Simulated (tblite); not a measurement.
Geometry relaxation of C2H7B (part 1 of 2)

The run: geometry relaxation of C2H7B. Method and program: GFN2-xTB geometry optimisation, gas phase (tblite 0.8.0).

It belongs to a series of runs on one base structure; here: H on B replaced by C2H5.

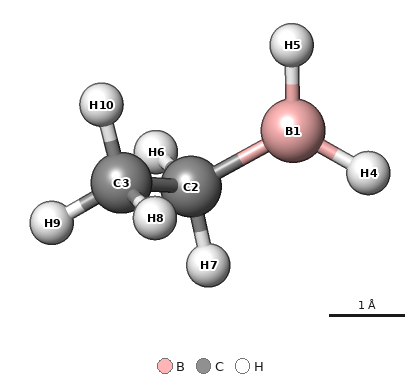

The input geometry (ball-and-stick view, seen at a tilt; atoms are numbered from 1 in the order of the input).

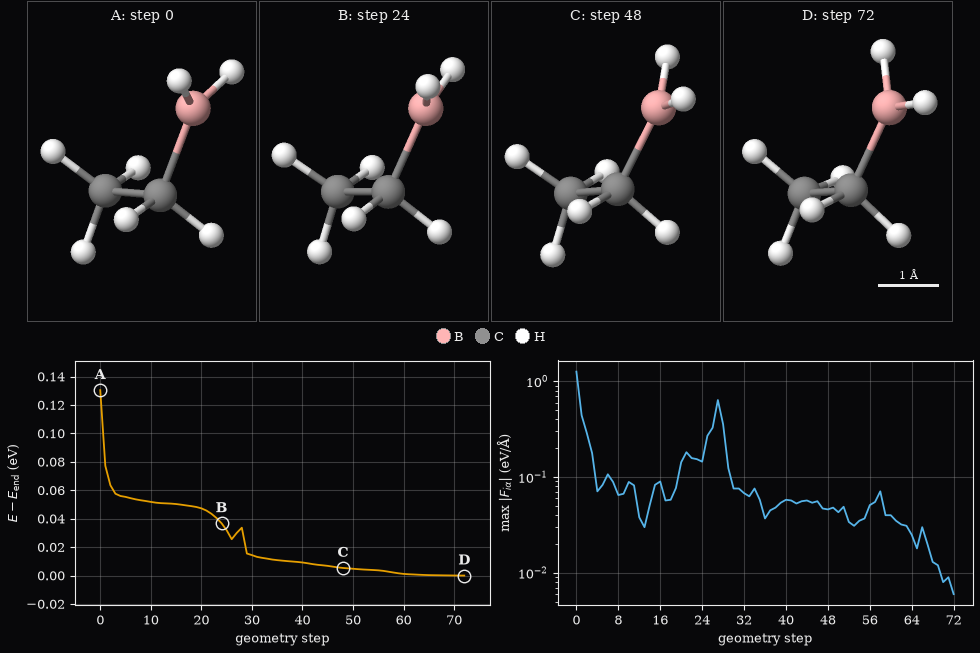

Frames of the relaxation (ball-and-stick view, seen at a tilt) above the curves, on which the letters mark them (steps are counted from 0).

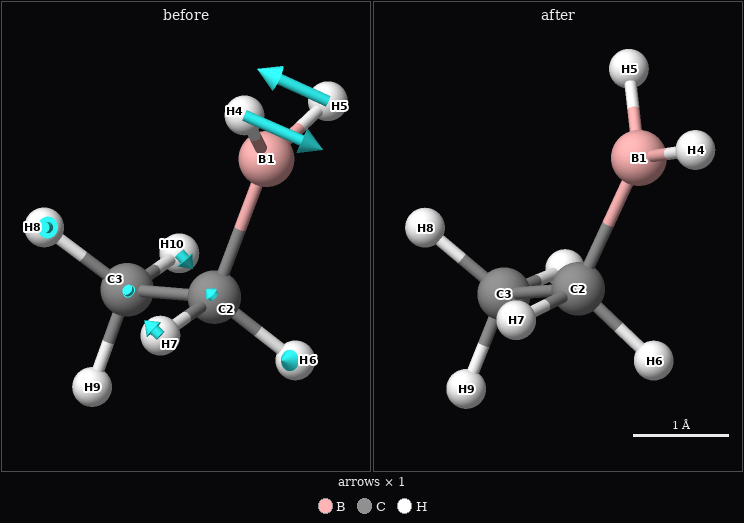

Before (left) and after (right) the relaxation, at one scale (ball-and-stick view, seen at a tilt). The teal arrows give the displacements, at true length. After 72 geometry steps the energy has fallen by 0.130 eV. Largest force component: 1.3 eV/Å at the start, 0.006 eV/Å at the end. H4 moves most after the best rigid fit: 0.91 Å. By element the largest moves are H 0.91 Å, C 0.13 Å, B 0.03 Å. Distances before and after: B1–C2 1.604 → 1.568 Å, C3–H10 1.115 → 1.087 Å, C3–H8 1.110 → 1.088 Å, C2–H7 1.113 → 1.096 Å. Among the angles that change: B1–C2–C3 110.9° → 117.0°, H6–C2–H7 108.9° → 104.1°, C2–C3–H9 109.1° → 111.2°. (Atoms are counted from 1 in the order of the input.)

The input and output of the run follow.

## Input
```
{"job": {"kind": "relax", "xc": "GFN2-xTB", "basis": "xTB"}, "charge": 0, "multiplicity": 1}
B      1.419400     0.290000     0.394000
C      0.103500    -0.392900    -0.217200
C     -1.139100     0.073000     0.517300
H      2.266300    -0.360900     0.861000
H      1.527700     1.466200     0.367900
H      0.029400    -0.146500    -1.289000
H      0.201500    -1.496200    -0.107400
H     -1.092500    -0.176700     1.598200
H     -2.032000    -0.425900     0.074700
H     -1.275300     1.174500     0.406700
```

The first line tells a small driver script what to run in tblite; the rest is the geometry in Å.

Run as:
```bash
OMP_NUM_THREADS=1 python <driver script> task.json out
```

## What the program printed
```
step      E/eV     max force
  0    -246.49977    1.373
  1    -246.55298    0.469
  2    -246.56666    0.338
  3    -246.57264    0.213
  4    -246.57424    0.105
  5    -246.57486    0.086
  6    -246.57577    0.129
  7    -246.57659    0.110
  8    -246.57723    0.071
  9    -246.57777    0.073
 10    -246.57838    0.103
 11    -246.57893    0.099
 12    -246.57926    0.044
 13    -246.57942    0.041
 14    -246.57959    0.057
 15    -246.57989    0.096
 16    -246.58034    0.109
 17    -246.58086    0.075
 18    -246.58136    0.080
 19    -246.58196    0.086
 20    -246.58291    0.162
 21    -246.58449    0.217
 22    -246.58677    0.201
 23    -246.58977    0.175
 24    -246.59343    0.162
 25    -246.59832    0.305
 26    -246.60463    0.379
 27    -246.60018    0.725
 28    -246.59654    0.438
 29    -246.61471    0.137
 30    -246.61582    0.089
 31    -246.61707    0.088
 32    -246.61774    0.083
 33    -246.61830    0.075
 34    -246.61893    0.084
 35    -246.61936    0.074
 36    -246.61972    0.054
 37    -246.62005    0.064
 38    -246.62034    0.061
 39    -246.62063    0.057
 40    -246.62101    0.066
 41    -246.62155    0.069
 42    -246.62215    0.070
 43    -246.62264    0.061
 44    -246.62300    0.062
 45    -246.62340    0.061
 46    -246.62394    0.065
 47    -246.62447    0.064
 48    -246.62486    0.047
 49    -246.62515    0.049
 50    -246.62543    0.044
 51    -246.62571    0.051
 52    -246.62595    0.040
 53    -246.62613    0.036
 54    -246.62631    0.040
 55    -246.62653    0.045
 56    -246.62691    0.057
 57    -246.62749    0.063
 58    -246.62808    0.081
 59    -246.62862    0.049
 60    -246.62905    0.049
 61    -246.62929    0.046
 62    -246.62944    0.040
 63    -246.62963    0.047
 64    -246.62978    0.029
 65    -246.62990    0.026
 66    -246.62996    0.031
 67    -246.63001    0.021
 68    -246.63007    0.017
 69    -246.63011    0.013
 70    -246.63016    0.012
 71    -246.63019    0.011
 72    -246.63021    0.008
```

## Trajectory as extended XYZ (Å, eV, eV/Å), 47 of the 73 frames kept, from step=0 to step=72
```
10
Properties=species:S:1:pos:R:3:forces:R:3 step=0 energy=-246.49977
B     1.4194    0.2900    0.3940   -0.3790   0.2300  -0.3210
C     0.1035   -0.3929   -0.2172    1.2640  -0.4370   0.3110
C    -1.1391    0.0730    0.5173   -1.0250   0.3360   0.0400
H     2.2663   -0.3609    0.8610    0.0540  -0.0080   0.0240
H     1.5277    1.4662    0.3679   -0.0400  -0.2790   0.0340
H     0.0294   -0.1465   -1.2890   -0.1050  -0.1580   0.3480
H     0.2015   -1.4962   -0.1074   -0.3120   0.5670  -0.3150
H    -1.0925   -0.1767    1.5982   -0.0280   0.1880  -0.7220
H    -2.0320   -0.4259    0.0747    0.4740   0.3700   0.4340
H    -1.2753    1.1745    0.4067    0.0970  -0.8090   0.1680
10
Properties=species:S:1:pos:R:3:forces:R:3 step=2 energy=-246.56666
B     1.4132    0.2941    0.3868    0.1320  -0.0170  -0.0010
C     0.1292   -0.3977   -0.2075   -0.0680   0.1130   0.1350
C    -1.1548    0.0776    0.5159    0.2870  -0.1060  -0.1440
H     2.2661   -0.3591    0.8606   -0.0390   0.0950  -0.0430
H     1.5259    1.4592    0.3687   -0.0530  -0.0290   0.0030
H     0.0270   -0.1521   -1.2763   -0.0050  -0.0910   0.2600
H     0.1925   -1.4841   -0.1167   -0.1370   0.0150  -0.1420
H    -1.0944   -0.1710    1.5778   -0.0560   0.0650  -0.1670
H    -2.0224   -0.4170    0.0856   -0.0530   0.0240   0.0570
H    -1.2734    1.1547    0.4113   -0.0070  -0.0680   0.0410
10
Properties=species:S:1:pos:R:3:forces:R:3 step=3 energy=-246.57264
B     1.4151    0.2944    0.3855    0.1170  -0.0150   0.0230
C     0.1321   -0.3958   -0.2026   -0.1040   0.0150   0.0570
C    -1.1508    0.0759    0.5123    0.1780  -0.0640  -0.0970
H     2.2651   -0.3565    0.8595    0.0260   0.0520  -0.0190
H     1.5244    1.4573    0.3689   -0.0410   0.0360  -0.0010
H     0.0264   -0.1552   -1.2679    0.0140  -0.0190   0.1150
H     0.1877   -1.4816   -0.1217   -0.0870  -0.0520  -0.0800
H    -1.0960   -0.1684    1.5702   -0.0270   0.0070   0.0180
H    -2.0219   -0.4149    0.0889   -0.0730  -0.0260  -0.0150
H    -1.2733    1.1495    0.4131   -0.0030   0.0660  -0.0010
10
Properties=species:S:1:pos:R:3:forces:R:3 step=5 energy=-246.57486
B     1.4189    0.2943    0.3853    0.0120   0.0000   0.0000
C     0.1319   -0.3959   -0.1989    0.0220  -0.0490   0.0130
C    -1.1464    0.0742    0.5088   -0.0560   0.0230   0.0280
H     2.2668   -0.3541    0.8587    0.0830   0.0140   0.0010
H     1.5222    1.4580    0.3690   -0.0320   0.0280  -0.0020
H     0.0268   -0.1566   -1.2614    0.0230   0.0250   0.0060
H     0.1825   -1.4827   -0.1265   -0.0530  -0.0590  -0.0340
H    -1.0975   -0.1672    1.5679   -0.0110  -0.0030   0.0280
H    -2.0235   -0.4147    0.0897   -0.0050  -0.0060  -0.0200
H    -1.2730    1.1494    0.4135    0.0170   0.0270  -0.0200
10
Properties=species:S:1:pos:R:3:forces:R:3 step=6 energy=-246.57577
B     1.4214    0.2942    0.3854   -0.0340  -0.0030  -0.0050
C     0.1321   -0.3977   -0.1967    0.0500  -0.0460   0.0040
C    -1.1459    0.0742    0.5081   -0.1070   0.0400   0.0600
H     2.2708   -0.3524    0.8584    0.0840   0.0160  -0.0040
H     1.5200    1.4596    0.3690   -0.0290  -0.0070  -0.0010
H     0.0279   -0.1563   -1.2582    0.0260   0.0350  -0.0240
H     0.1781   -1.4857   -0.1300   -0.0330  -0.0350  -0.0100
H    -1.0986   -0.1669    1.5682   -0.0140   0.0040   0.0070
H    -2.0247   -0.4150    0.0891    0.0330   0.0170  -0.0080
H    -1.2722    1.1508    0.4129    0.0230  -0.0190  -0.0200
10
Properties=species:S:1:pos:R:3:forces:R:3 step=8 energy=-246.57723
B     1.4246    0.2931    0.3858   -0.0530  -0.0300   0.0130
C     0.1332   -0.4025   -0.1926    0.0030  -0.0010  -0.0060
C    -1.1482    0.0752    0.5093   -0.0240   0.0040   0.0290
H     2.2821   -0.3478    0.8571    0.0400   0.0390  -0.0330
H     1.5142    1.4616    0.3688   -0.0280  -0.0650   0.0000
H     0.0315   -0.1539   -1.2532    0.0280   0.0300  -0.0220
H     0.1685   -1.4928   -0.1366    0.0060   0.0210   0.0290
H    -1.1017   -0.1660    1.5695   -0.0270   0.0140   0.0000
H    -2.0255   -0.4148    0.0874    0.0380   0.0350   0.0020
H    -1.2698    1.1525    0.4107    0.0180  -0.0470  -0.0110
10
Properties=species:S:1:pos:R:3:forces:R:3 step=9 energy=-246.57777
B     1.4246    0.2919    0.3864   -0.0320  -0.0380   0.0220
C     0.1333   -0.4044   -0.1913   -0.0280   0.0180  -0.0070
C    -1.1495    0.0756    0.5104    0.0420  -0.0200  -0.0060
H     2.2875   -0.3450    0.8558    0.0140   0.0430  -0.0450
H     1.5112    1.4608    0.3687   -0.0290  -0.0670   0.0020
H     0.0337   -0.1521   -1.2520    0.0240   0.0200  -0.0020
H     0.1650   -1.4951   -0.1383    0.0160   0.0320   0.0350
H    -1.1036   -0.1654    1.5702   -0.0290   0.0140   0.0090
H    -2.0250   -0.4139    0.0867    0.0120   0.0250  -0.0020
H    -1.2684    1.1523    0.4096    0.0110  -0.0260  -0.0050
10
Properties=species:S:1:pos:R:3:forces:R:3 step=11 energy=-246.57893
B     1.4227    0.2872    0.3888    0.0210  -0.0220   0.0180
C     0.1326   -0.4075   -0.1889   -0.0340   0.0220   0.0020
C    -1.1500    0.0755    0.5123    0.0820  -0.0300  -0.0460
H     2.2996   -0.3369    0.8501   -0.0170   0.0110  -0.0480
H     1.5031    1.4552    0.3688   -0.0310  -0.0230   0.0100
H     0.0394   -0.1473   -1.2495    0.0060  -0.0060   0.0290
H     0.1589   -1.4981   -0.1397    0.0260   0.0190   0.0260
H    -1.1092   -0.1632    1.5724   -0.0160   0.0060   0.0120
H    -2.0235   -0.4107    0.0850   -0.0390  -0.0060  -0.0110
H    -1.2648    1.1505    0.4069    0.0020   0.0310   0.0070
10
Properties=species:S:1:pos:R:3:forces:R:3 step=13 energy=-246.57942
B     1.4221    0.2844    0.3904    0.0110   0.0090  -0.0060
C     0.1320   -0.4083   -0.1877    0.0120  -0.0050   0.0120
C    -1.1483    0.0747    0.5116   -0.0150   0.0100  -0.0090
H     2.3044   -0.3332    0.8451    0.0050  -0.0280  -0.0300
H     1.4978    1.4514    0.3695   -0.0250   0.0150   0.0180
H     0.0423   -0.1455   -1.2473    0.0000  -0.0120   0.0110
H     0.1578   -1.4981   -0.1388    0.0240  -0.0070   0.0160
H    -1.1124   -0.1619    1.5732   -0.0010   0.0010  -0.0130
H    -2.0240   -0.4092    0.0840   -0.0170  -0.0020  -0.0060
H    -1.2629    1.1504    0.4061    0.0060   0.0190   0.0060
10
Properties=species:S:1:pos:R:3:forces:R:3 step=14 energy=-246.57959
B     1.4224    0.2838    0.3907   -0.0020   0.0180  -0.0140
C     0.1322   -0.4085   -0.1870    0.0220  -0.0130   0.0130
C    -1.1479    0.0746    0.5109   -0.0510   0.0230   0.0100
H     2.3056   -0.3331    0.8427    0.0170  -0.0360  -0.0240
H     1.4956    1.4507    0.3702   -0.0200   0.0230   0.0220
H     0.0430   -0.1454   -1.2462    0.0020  -0.0120  -0.0010
H     0.1584   -1.4982   -0.1380    0.0210  -0.0120   0.0140
H    -1.1133   -0.1614    1.5730    0.0010   0.0000  -0.0210
H    -2.0248   -0.4089    0.0836    0.0030   0.0080  -0.0020
H    -1.2622    1.1510    0.4061    0.0080   0.0020   0.0030
10
Properties=species:S:1:pos:R:3:forces:R:3 step=16 energy=-246.58034
B     1.4236    0.2821    0.3916   -0.0290   0.0310  -0.0250
C     0.1330   -0.4105   -0.1824    0.0190  -0.0200   0.0110
C    -1.1488    0.0756    0.5083   -0.0900   0.0340   0.0510
H     2.3138   -0.3342    0.8288    0.0310  -0.0310  -0.0180
H     1.4828    1.4492    0.3758    0.0110   0.0380   0.0380
H     0.0474   -0.1459   -1.2410    0.0080  -0.0250  -0.0300
H     0.1620   -1.5000   -0.1330   -0.0040  -0.0150   0.0100
H    -1.1184   -0.1594    1.5712    0.0000  -0.0050  -0.0240
H    -2.0285   -0.4063    0.0809    0.0520   0.0390   0.0000
H    -1.2582    1.1542    0.4061    0.0020  -0.0470  -0.0130
10
Properties=species:S:1:pos:R:3:forces:R:3 step=17 energy=-246.58086
B     1.4243    0.2811    0.3919   -0.0270   0.0300  -0.0200
C     0.1335   -0.4125   -0.1786    0.0020  -0.0120   0.0060
C    -1.1507    0.0769    0.5071   -0.0540   0.0190   0.0490
H     2.3212   -0.3356    0.8168    0.0190  -0.0070  -0.0260
H     1.4727    1.4489    0.3813    0.0330   0.0350   0.0500
H     0.0512   -0.1468   -1.2374    0.0090  -0.0390  -0.0320
H     0.1648   -1.5020   -0.1288   -0.0250  -0.0090   0.0080
H    -1.1226   -0.1580    1.5695   -0.0060  -0.0090  -0.0050
H    -2.0305   -0.4035    0.0785    0.0570   0.0470  -0.0060
H    -1.2550    1.1561    0.4057   -0.0070  -0.0550  -0.0220
10
Properties=species:S:1:pos:R:3:forces:R:3 step=19 energy=-246.58196
B     1.4247    0.2811    0.3918    0.0070   0.0100   0.0020
C     0.1336   -0.4160   -0.1716   -0.0260   0.0150  -0.0090
C    -1.1548    0.0795    0.5068    0.0770  -0.0330  -0.0060
H     2.3342   -0.3383    0.7929   -0.0250   0.0520  -0.0490
H     1.4567    1.4503    0.3946    0.0590   0.0080   0.0620
H     0.0583   -0.1515   -1.2326    0.0010  -0.0580  -0.0060
H     0.1689   -1.5057   -0.1199   -0.0550   0.0090   0.0090
H    -1.1305   -0.1562    1.5673   -0.0170  -0.0160   0.0470
H    -2.0321   -0.3962    0.0732    0.0010   0.0180  -0.0280
H    -1.2501    1.1575    0.4037   -0.0220  -0.0040  -0.0230
10
Properties=species:S:1:pos:R:3:forces:R:3 step=20 energy=-246.58291
B     1.4246    0.2822    0.3912    0.0330  -0.0050   0.0170
C     0.1334   -0.4182   -0.1670   -0.0300   0.0270  -0.0170
C    -1.1569    0.0808    0.5071    0.1430  -0.0580  -0.0490
H     2.3425   -0.3394    0.7743   -0.0490   0.0860  -0.0600
H     1.4479    1.4524    0.4068    0.0670  -0.0180   0.0640
H     0.0632   -0.1574   -1.2301   -0.0100  -0.0610   0.0160
H     0.1702   -1.5079   -0.1129   -0.0630   0.0190   0.0140
H    -1.1364   -0.1555    1.5667   -0.0220  -0.0160   0.0670
H    -2.0323   -0.3898    0.0687   -0.0460  -0.0180  -0.0400
H    -1.2474    1.1576    0.4015   -0.0240   0.0440  -0.0120
10
Properties=species:S:1:pos:R:3:forces:R:3 step=22 energy=-246.58677
B     1.4248    0.2871    0.3889    0.0860  -0.0350   0.0410
C     0.1334   -0.4254   -0.1503   -0.0120   0.0350  -0.0250
C    -1.1599    0.0838    0.5070    0.1500  -0.0550  -0.1220
H     2.3706   -0.3380    0.6997   -0.0770   0.1580  -0.0660
H     1.4210    1.4586    0.4583    0.0800  -0.1070   0.0540
H     0.0805   -0.1847   -1.2209   -0.0450  -0.0380   0.0470
H     0.1708   -1.5147   -0.0852   -0.0500   0.0230   0.0380
H    -1.1600   -0.1542    1.5668   -0.0180  -0.0010   0.0310
H    -2.0336   -0.3661    0.0496   -0.1140  -0.1190  -0.0390
H    -1.2387    1.1583    0.3924   -0.0010   0.1390   0.0420
10
Properties=species:S:1:pos:R:3:forces:R:3 step=23 energy=-246.58977
B     1.4257    0.2903    0.3877    0.0720  -0.0370   0.0330
C     0.1341   -0.4288   -0.1410    0.0050   0.0180  -0.0150
C    -1.1595    0.0846    0.5052    0.0320  -0.0010  -0.1090
H     2.3849   -0.3329    0.6523   -0.0410   0.1540  -0.0490
H     1.4090    1.4598    0.4926    0.0790  -0.1330   0.0420
H     0.0895   -0.2040   -1.2152   -0.0550  -0.0080   0.0360
H     0.1690   -1.5172   -0.0670   -0.0210   0.0050   0.0510
H    -1.1748   -0.1536    1.5669   -0.0030   0.0130  -0.0430
H    -2.0350   -0.3533    0.0373   -0.0890  -0.1500  -0.0170
H    -1.2340    1.1597    0.3876    0.0200   0.1390   0.0720
10
Properties=species:S:1:pos:R:3:forces:R:3 step=25 energy=-246.59832
B     1.4299    0.2934    0.3875   -0.0120  -0.0200  -0.0130
C     0.1370   -0.4369   -0.1170    0.0020  -0.0370   0.0230
C    -1.1608    0.0885    0.4942   -0.2700   0.1410   0.0210
H     2.4226   -0.3080    0.5264    0.0550   0.0950  -0.0090
H     1.3796    1.4493    0.5814    0.0950  -0.1080   0.0340
H     0.1104   -0.2503   -1.1977   -0.0420   0.0360  -0.0260
H     0.1651   -1.5225   -0.0161    0.0360  -0.0440   0.0570
H    -1.2139   -0.1491    1.5602    0.0390   0.0330  -0.1980
H    -2.0423   -0.3292    0.0064    0.0710  -0.1120   0.0350
H    -1.2188    1.1694    0.3809    0.0250   0.0160   0.0770
10
Properties=species:S:1:pos:R:3:forces:R:3 step=27 energy=-246.60018
B     1.4379    0.2998    0.3865   -0.4930   0.0600  -0.1190
C     0.1386   -0.4385   -0.0875   -0.0880  -0.1400   0.0360
C    -1.1744    0.1045    0.4642   -0.3320   0.2020   0.1800
H     2.4505   -0.2219    0.2928    0.6380  -0.3410  -0.0550
H     1.3950    1.3949    0.7670   -0.0540   0.2130   0.1140
H     0.1224   -0.3539   -1.1823    0.0360   0.0610   0.0200
H     0.1600   -1.5152    0.1025    0.1280  -0.0150  -0.0210
H    -1.2730   -0.1424    1.5232    0.0580   0.0000  -0.0820
H    -2.0472   -0.3162   -0.0473    0.2050   0.1170   0.0220
H    -1.2009    1.1937    0.3870   -0.0970  -0.1560  -0.0970
10
Properties=species:S:1:pos:R:3:forces:R:3 step=28 energy=-246.59654
B     1.4418    0.3037    0.3855    0.2470   0.0770  -0.0760
C     0.1383   -0.4470   -0.0572   -0.0630  -0.2300  -0.1890
C    -1.1869    0.1173    0.4475   -0.2220   0.1470   0.2340
H     2.4940   -0.1712    0.1043   -0.3500   0.1980   0.1740
H     1.3764    1.3652    0.9071    0.0940  -0.3570  -0.1260
H     0.1446   -0.4273   -1.1634   -0.0120   0.0400   0.2490
H     0.1595   -1.5177    0.1894    0.1410   0.1290  -0.0700
H    -1.3253   -0.1357    1.5010    0.0610   0.0130  -0.0670
H    -2.0508   -0.2911   -0.0914    0.2640   0.1850   0.0220
H    -1.1827    1.2084    0.3835   -0.1600  -0.2020  -0.1500
10
Properties=species:S:1:pos:R:3:forces:R:3 step=30 energy=-246.61582
B     1.4352    0.2977    0.3849   -0.0430  -0.0050  -0.0600
C     0.1352   -0.4453   -0.0807   -0.0280  -0.0170   0.0390
C    -1.1798    0.1074    0.4700   -0.0720   0.0430   0.0290
H     2.4703   -0.2311    0.2808    0.0660  -0.0060   0.0090
H     1.3725    1.4010    0.7698    0.0410  -0.0370   0.0280
H     0.1325   -0.3496   -1.1757   -0.0240   0.0320   0.0360
H     0.1652   -1.5218    0.1025    0.0570  -0.0250  -0.0070
H    -1.2787   -0.1406    1.5259    0.0250   0.0110  -0.0260
H    -2.0447   -0.3039   -0.0508    0.0550   0.0110  -0.0070
H    -1.1988    1.1909    0.3796   -0.0760  -0.0070  -0.0380
10
Properties=species:S:1:pos:R:3:forces:R:3 step=31 energy=-246.61707
B     1.4348    0.2981    0.3821   -0.0180   0.0260  -0.0260
C     0.1332   -0.4453   -0.0773   -0.0040  -0.0240   0.0000
C    -1.1834    0.1104    0.4683    0.0210   0.0080   0.0060
H     2.4726   -0.2217    0.2582    0.0550  -0.0240  -0.0020
H     1.3788    1.3942    0.7904    0.0160  -0.0510   0.0120
H     0.1318   -0.3599   -1.1742   -0.0270   0.0260   0.0670
H     0.1673   -1.5215    0.1150    0.0390   0.0150  -0.0170
H    -1.2829   -0.1402    1.5217    0.0010   0.0120   0.0300
H    -2.0424   -0.3026   -0.0567   -0.0080   0.0030  -0.0260
H    -1.2010    1.1932    0.3787   -0.0760   0.0090  -0.0440
```

Run time: the GFN2-xTB geometry optimisation behind this (10 atoms in its input) took 0.33 s of wall time on one thread of Arm Neoverse N1, with a peak memory of 0.18 GiB. The host was shared with other jobs, which can slow a run.
